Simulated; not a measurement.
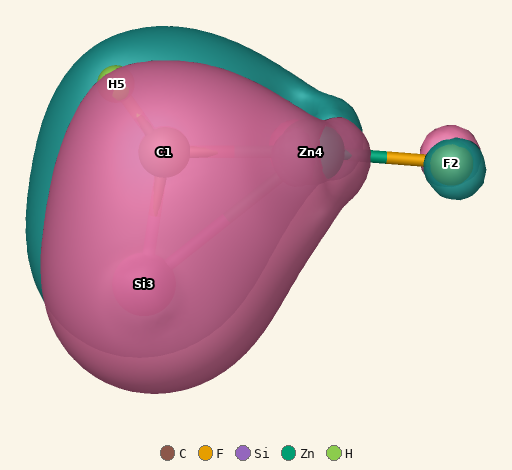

Figure. CHFSiZn (SMILES [F][Zn-]1[CH]=[Si]1) (charge −1, doublet). The HOMO−1 (α) at ±0.06 Å⁻³ᐟ² (teal and pink are the two phases), seen at a tilt.

Geometry: r2SCAN-D4/def2-SVPD; the highest occupied orbital lies above zero, a sign that basis and functional describe the outermost electron poorly.

Level of theory: isolated molecule in a Gaussian basis; Kohn-Sham density functional theory, functional PBE0.

```csv
atom,x (Å),y (Å),z (Å)
C,0.0133,-2.8895,-0.7404
F,-1.9931,-0.1955,-2.2618
Si,0.8206,-3.3417,-2.2390
Zn,-1.0425,-1.4987,-1.4513
H,0.0246,-3.2160,0.3086
```

What is the character of this orbital?

By Hirshfeld shares it lies mainly on C1 (about 45 %), Si3 (about 35 %) and Zn4 (about 15 %); it changes sign across the molecular plane (π type); π-bonding across C1–Si3 and Si3–Zn4. Its energy is −1.71 eV.

The run behind this (5 atoms in its input) needed 7.5 s (wall time) on 2 threads of Intel Xeon 6975P-C (Granite Rapids). The host was shared, so the time is rough. The program was a development build.
